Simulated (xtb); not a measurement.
# GFN0-xTB run of GaBrCl2 (SMILES [Cl][Ga]([Cl])[Br])

Aim: the energy difference between two shapes of GaBrCl2 at GFN0-xTB, from 2 runs. 

Program for the calculation: xtb 6.7.1.

3 further runs of the same task are left out: 3 set aside as unsound or not needed.

## Step 1: The structure to begin with

GaBrCl2: 4 atoms, total charge 0, spin state singlet. SMILES: `[Cl][Ga]([Cl])[Br]`. Geometry: relaxed at PBE0-D4/def2-TZVP.

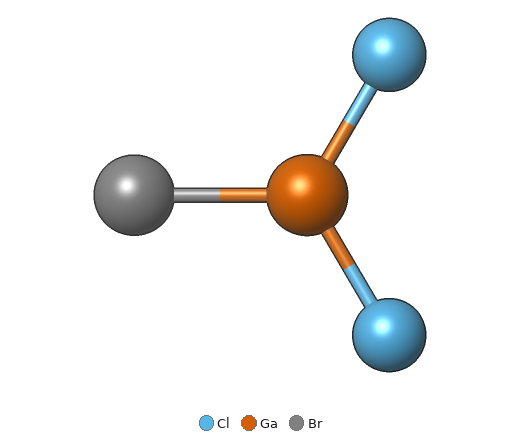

The structure, seen from a chosen angle (chlorine blue, gallium orange, bromine grey).

## Step 2: Energy and gradient at GFN0-xTB

.CHRG reads:

```
0
```

.UHF reads:

```
0
```

start.xyz reads:

```xyz
4
start
Cl     1.29540000     0.31970000     1.66210000
Ga     0.02520000    -0.03710000     0.00960000
Cl    -0.40060000    -2.03030000    -0.55400000
Br    -0.86460000     1.68740000    -1.13800000
```

The run is started by

```
$ xtb --gfn 0 --grad -- start.xyz > start.out 2> xtb.err
```

The log of the run:

```text
* xtb version 6.7.1
[...]
          :  # basis functions                  40          :
[...]
          :  # electrons                        24          :
[...]
 Zeroth order Hamiltonian       ...        0 min,  0.000 sec ( 12.192%)
[...]
         ::                     SUMMARY                     ::
         :::::::::::::::::::::::::::::::::::::::::::::::::::::
         :: total energy             -13.559880828377 Eh    ::
         :: gradient norm              0.004407568268 Eh/a0 ::
         :: HOMO-LUMO gap              4.984503131941 eV    ::
         ::.................................................::
         :: H0 energy                -13.477800856436 Eh    ::
         :: repulsion energy           0.010035212502 Eh    ::
         :: electrostat energy        -0.090807228051 Eh    ::
         :: -> Gsolv                   0.000000000000 Eh    ::
         ::    -> Gsasa                0.000000000000 Eh    ::
         ::    -> Gshift               0.000000000000 Eh    ::
         :: dispersion energy         -0.001307956392 Eh    ::
         :: short-range corr.          0.000000000000 Eh    ::
         :: add. restraining           0.000000000000 Eh    ::
         :: total charge              -0.000000000000 e     ::
         :::::::::::::::::::::::::::::::::::::::::::::::::::::
[...]
        12        2.0000           -0.4263560             -11.6017 (HOMO)
        13                         -0.2431789              -6.6172 (LUMO)
[...]
     #   Z          covCN         q      C6AA      α(0)
     1  17 Cl       0.792    -0.243   104.718    15.642
     2  31 Ga       2.402     0.766   233.304    33.449
     3  17 Cl       0.792    -0.243   104.718    15.642
     4  35 Br       0.818    -0.279   188.142    22.129
[...]
     #   Z sym  total        # sym  WBO       # sym  WBO       # sym  WBO
 ---------------------------------------------------------------------------
     1  17 Cl   0.830 --     2 Ga   0.752
     2  31 Ga   2.446 --     4 Br   0.941     1 Cl   0.752     3 Cl   0.752
     3  17 Cl   0.830 --     2 Ga   0.752
     4  35 Br   1.027 --     2 Ga   0.941
 ---------------------------------------------------------------------------
[...]
          | TOTAL ENERGY              -13.559880828377 Eh   |
          | GRADIENT NORM               0.004407568268 Eh/α |
          | HOMO-LUMO GAP               4.984503131941 eV   |
           -------------------------------------------------
[...]
```

Standard error:

```text
normal termination of xtb
```

Run time: 0.03 s. Hardware: 1 thread of Intel Xeon 6975P-C (Granite Rapids), shared host.

## Step 3: The distorted shape at the same level

xcontrol reads:

```
$chrg 0
$spin 0
$end
```

struc.tmol reads:

```
$coord
      2.454754235889      0.589878009802      3.124862458038  cl
      0.019369692777     -0.078125057444      0.050763712886  ga
     -0.743272748516     -3.806532024617     -1.077514277357  cl
     -1.641334853627      3.246780028694     -2.148886944809  br
$end
```

The run is started by

```
$ xtb struc.tmol --grad --gfn0 --input xcontrol -v -P 1 > struc.out 2> xtb.err
```

The log of the run:

```text
* xtb version 6.7.1
[...]
[WARNING] Please study the warnings concerning your input carefully
-1- prog_main_parseArguments: The use of '--gfn0' is discouraged, please use '--gfn 0' next time
########################################################################
[...]
          :  # basis functions                  40          :
[...]
          :  # electrons                        24          :
[...]
 Zeroth order Hamiltonian       ...        0 min,  0.000 sec ( 12.083%)
[...]
         ::                     SUMMARY                     ::
         :::::::::::::::::::::::::::::::::::::::::::::::::::::
         :: total energy             -13.559772582899 Eh    ::
         :: gradient norm              0.007066784731 Eh/a0 ::
         :: HOMO-LUMO gap              4.946576130908 eV    ::
         ::.................................................::
         :: HOMO orbital eigv.       -11.598670560628 eV    ::
         :: LUMO orbital eigv.        -6.652094429720 eV    ::
         ::.................................................::
         :: H0 energy                -13.477533314315 Eh    ::
         :: repulsion energy           0.009775223578 Eh    ::
         :: electrostat energy        -0.090706782448 Eh    ::
         :: -> Gsolv                   0.000000000000 Eh    ::
         ::    -> Gsasa                0.000000000000 Eh    ::
         ::    -> Gshift               0.000000000000 Eh    ::
         :: dispersion energy         -0.001307709715 Eh    ::
         :: short-range corr.          0.000000000000 Eh    ::
[...]
        12        2.0000           -0.4262433             -11.5987 (HOMO)
        13                         -0.2444600              -6.6521 (LUMO)
[...]
     #   Z          covCN         q      C6AA      α(0)
     1  17 cl       0.793    -0.244   104.735    15.643
     2  31 ga       2.402     0.766   233.316    33.450
     3  17 cl       0.793    -0.244   104.749    15.644
     4  35 br       0.817    -0.277   188.086    22.126
[...]
     #   Z sym  total        # sym  WBO       # sym  WBO       # sym  WBO
 ---------------------------------------------------------------------------
     1  17 cl   0.840 --     2 ga   0.762
     2  31 ga   2.438 --     4 br   0.910     3 cl   0.766     1 cl   0.762
     3  17 cl   0.845 --     2 ga   0.766
     4  35 br   0.996 --     2 ga   0.910
 ---------------------------------------------------------------------------
[...]
          | TOTAL ENERGY              -13.559772582899 Eh   |
          | GRADIENT NORM               0.007066784731 Eh/α |
          | HOMO-LUMO GAP               4.946576130908 eV   |
           -------------------------------------------------
[...]
```

Standard error:

```text
normal termination of xtb
```

Wall time 0.03 s (1 thread of Intel Xeon 6975P-C (Granite Rapids), shared host).

## Step 4: What came out

At GFN0-xTB:

| quantity | value |
| --- | --- |
| first shape: total energy | -13.55988 Eh |
| first shape: dipole moment | 0.04 D |
| first shape: HOMO energy | -11.60 eV |
| first shape: LUMO energy | -6.62 eV |
| first shape: HOMO–LUMO gap | 4.98 eV |
| first shape: dispersion energy | -3.43 kJ/mol |
| first shape: largest force on an atom | 0.137 eV/Å |
| first shape: mean polarisability (D4 model) | 86.9 bohr³ |
| distorted shape: total energy | -13.55977 Eh |
| distorted shape: dipole moment | 0.48 D |
| distorted shape: HOMO energy | -11.60 eV |
| distorted shape: LUMO energy | -6.65 eV |
| distorted shape: HOMO–LUMO gap | 4.95 eV |
| distorted shape: dispersion energy | -3.43 kJ/mol |
| distorted shape: largest force on an atom | 0.251 eV/Å |
| distorted shape: mean polarisability (D4 model) | 86.9 bohr³ |
| energy change with the atoms displaced | 0.003 eV |

With the atoms displaced the energy rises by 0.00 eV (0.1 kcal/mol). The first shape isn't relaxed at this level, so the change isn't measured from a minimum.
